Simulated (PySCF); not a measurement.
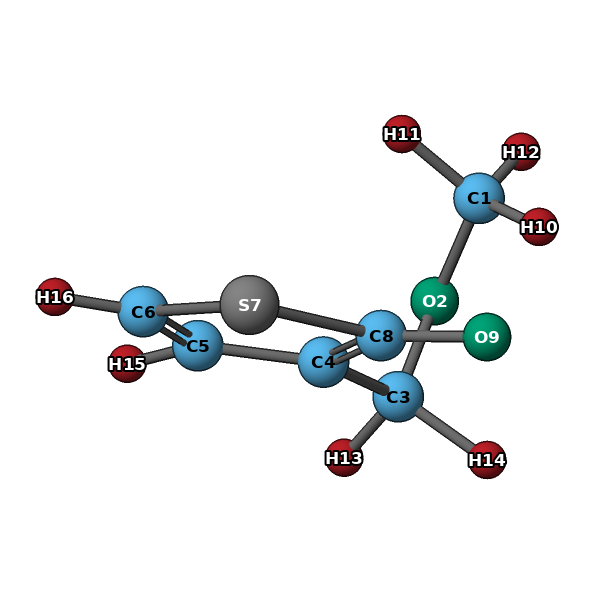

The questions are on isotropic NMR shieldings of the C atoms. Charge −1, singlet. Geometry: a frame of a GFN2-xTB molecular-dynamics simulation, not a minimum. Method: GIAO PBE0/pcSseg-1 NMR shielding, non-relativistic, gas phase (PySCF 2.14.0).

List the isotropic NMR shieldings of the C atoms.

| atom | σ (ppm) |
| --- | --- |
| C1 | 129.2 |
| C3 | 112.2 |
| C4 | 94.7 |
| C5 | 62.3 |
| C6 | 94.6 |
| C8 | −9.8 |

The PBE0/pcSseg-1 NMR shielding run behind this (16 atoms in its input) took 86 s of wall time on one thread (processor not recorded).
